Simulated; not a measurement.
BHClF3: several calculations on one system

### Relaxation

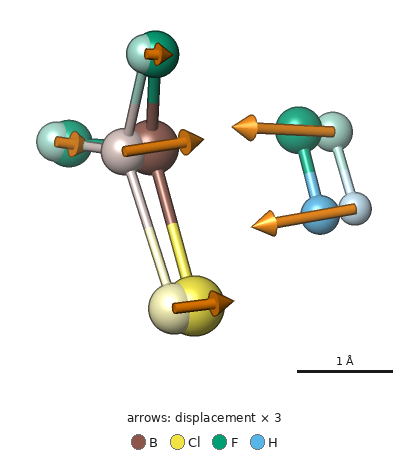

This is a relaxation of BHClF₃. The starting structure is drawn faded, the final one solid; orange arrows show the displacements, 3 times their true length. The two geometries are superimposed by the best rigid fit.

A ball-and-stick model, seen at a tilt.

The run was meant to prepare an end point of a later path (reaction) calculation, from a guessed geometry; whether the relaxed structure still is that end point isn't judged here.

All numbers below come from RKS LDA/def2-SVP.

The input:
```yaml
crystal:
  periodic: [false, false, false]
  atoms:
    - { symbol: B, position_ang: [-0.00918, 0.278046, 0.07423] }
    - { symbol: Cl, position_ang: [-0.028069, 0.622502, 1.861562] }
    - { symbol: F, position_ang: [1.133141, 0.245146, -0.550548] }
    - { symbol: F, position_ang: [-1.139041, 0.210907, -0.569586] }
    - { symbol: F, position_ang: [0.040993, -2.170986, 0.620877] }
    - { symbol: H, position_ang: [0.122456, -1.914814, 1.514165] }
basis:
  gaussian: { orbitals: def2-SVP }
hamiltonian:
  xc: lda
relax:
  f_tol: 0.03
  max_steps: 50
```

Launched with:
```bash
dft run input.yaml --threads 1 --pin off --max-ram 2048MiB --backend cpu --events-out ev --progress --plain --runs-dir out
```

What happened in the run?

Answer. The largest move after the best rigid fit is that of F5, 0.41 Å. Largest moves by element: F 0.41 Å, H 0.40 Å, B 0.32 Å, Cl 0.23 Å. Some distances before and after: B1–F5 2.510 → 1.780 Å, Cl2–H6 2.565 → 1.986 Å, F5–H6 0.933 → 0.981 Å, B1–Cl2 1.820 → 1.836 Å. Among the angles between lasting bonds that change: Cl2–B1–F3 119.0° → 116.3°. After 8 accepted moves (9 points after the start) the energy has fallen by 6.23 kcal/mol. The largest force component goes from 1.2 to 0.023 eV/Å. The line search rejected the trial step at point 6 of the run, counted from 0.

Limits of the set-up: the start holds two separate molecules, 2.5 Å apart at their closest, whose relative position is a soft coordinate and is computed without a dispersion correction.

### Relaxation

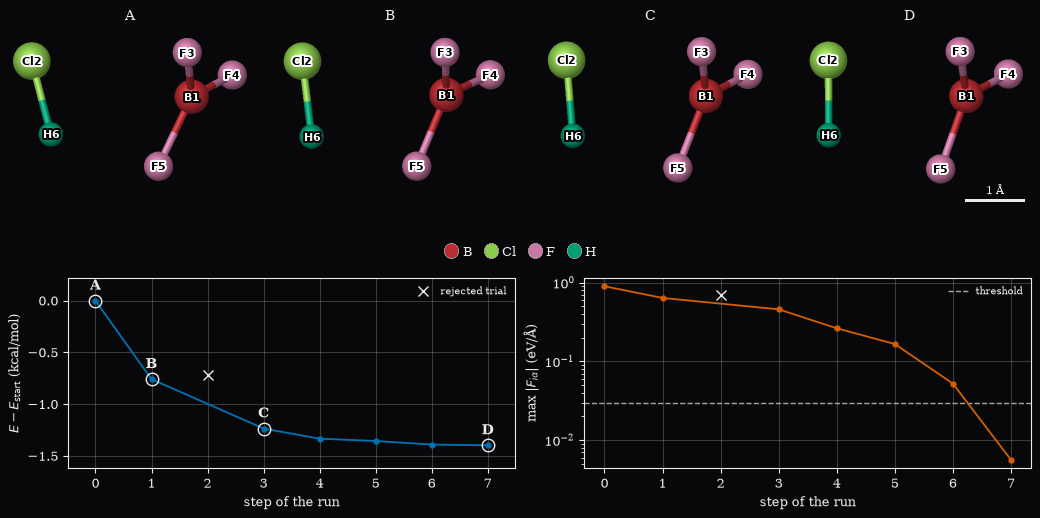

Frames of a relaxation of BHClF$_{3}$, marked on the history of the run. The picture is a ball-and-stick view, seen at a tilt.

The run was meant to prepare an end point of a later path (reaction) calculation, from a guessed geometry; whether the relaxed structure still is that end point isn't judged here.

These are results of RKS LDA/def2-SVP, not measurements.

The input:
```yaml
crystal:
  periodic: [false, false, false]
  atoms:
    - { symbol: B, position_ang: [0.024816, -0.405195, -0.423522] }
    - { symbol: Cl, position_ang: [0.015138, 0.104699, 2.587277] }
    - { symbol: F, position_ang: [1.141158, 0.202128, -0.7246] }
    - { symbol: F, position_ang: [-1.130627, 0.153897, -0.664079] }
    - { symbol: F, position_ang: [0.064295, -1.635354, 0.056879] }
    - { symbol: H, position_ang: [0.00552, -1.149375, 2.118744] }
basis:
  gaussian: { orbitals: def2-SVP }
hamiltonian:
  xc: lda
relax:
  f_tol: 0.03
  max_steps: 50
```

Launched with:
```bash
dft run input.yaml --threads 1 --pin off --max-ram 2048MiB --backend cpu --events-out ev --progress --plain --runs-dir out
```

**What happens along the run?**

The atom that moves furthest after the best rigid fit is Cl2 (0.30 Å). Largest moves by element: Cl 0.30 Å, F 0.13 Å, B 0.11 Å, H 0.05 Å. Some distances before and after: B1–Cl2 3.054 → 2.656 Å, Cl2–H6 1.339 → 1.304 Å, B1–F3 1.306 → 1.310 Å, B1–F5 1.321 → 1.326 Å. The energy falls by 1.40 kcal/mol in 6 accepted moves (7 points after the start). Largest force component: 0.9 eV/Å at the start, 0.0056 eV/Å at the end. The line search rejected the trial step at point 2 of the run, counted from 0. The run took 10 s on 1 thread of Arm Neoverse V2 (shared host), peak memory 0.13 GiB. From step 0 to 1: Cl2 moves most (0.19 Å), energy −0.76 kcal/mol. From step 1 to 3: Cl2 moves most (0.08 Å), energy −0.48 kcal/mol. From step 3 to 7: H6 moves most (0.07 Å), energy −0.16 kcal/mol.

```tsv
step	E − E(0), kcal/mol	largest force component, eV/Å	note
0	0.00	0.9011	
1	-0.76	0.6399	
2	-0.72	0.6962	rejected
3	-1.23	0.4584	
4	-1.33	0.2634	
5	-1.35	0.1662	
6	-1.39	0.0522	
7	-1.40	0.0056
```

### Path

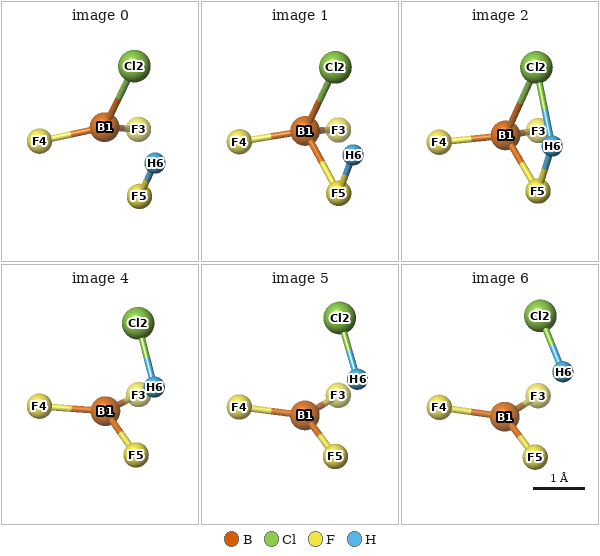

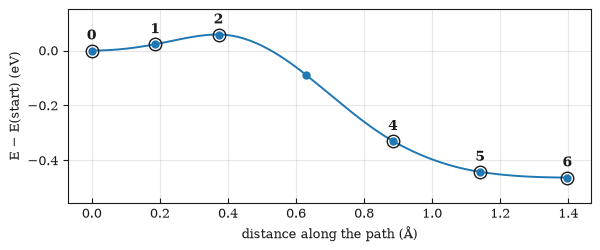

A nudged-elastic-band calculation for BHClF3. Images are numbered from 0 (start) to 6 (end). A ball-and-stick model, seen from a free direction.

All numbers below come from RKS LDA/def2-SVP. Set-up: 5 movable images; climbing image; force threshold 0.05 eV/Å; iteration limit 60; starting path through a guess of the saddle point.

Describe the mechanism and the energy profile.

The highest point, image 2, lies 0.06 eV above the start and 0.52 eV above the end; the end is at −0.46 eV relative to the start. Breaking: B1–Cl2 (1.84 → 1.98 at the top → 2.66 Å), F5–H6 (0.98 → 1.14 at the top → 2.18 Å). Forming: B1–F5 (1.78 → 1.55 at the top → 1.33 Å), Cl2–H6 (1.99 → 1.60 at the top → 1.30 Å). The band converged in 9 iterations. The largest component of the band force went from 4.6 to 0.017 eV/Å. The climbing image converged on the top of the path. Its vibrational analysis gives one imaginary mode (493i cm⁻¹), as a transition state must have.

The run took 50 s on 1 thread of Arm Neoverse V2 (shared host), peak memory 0.13 GiB.
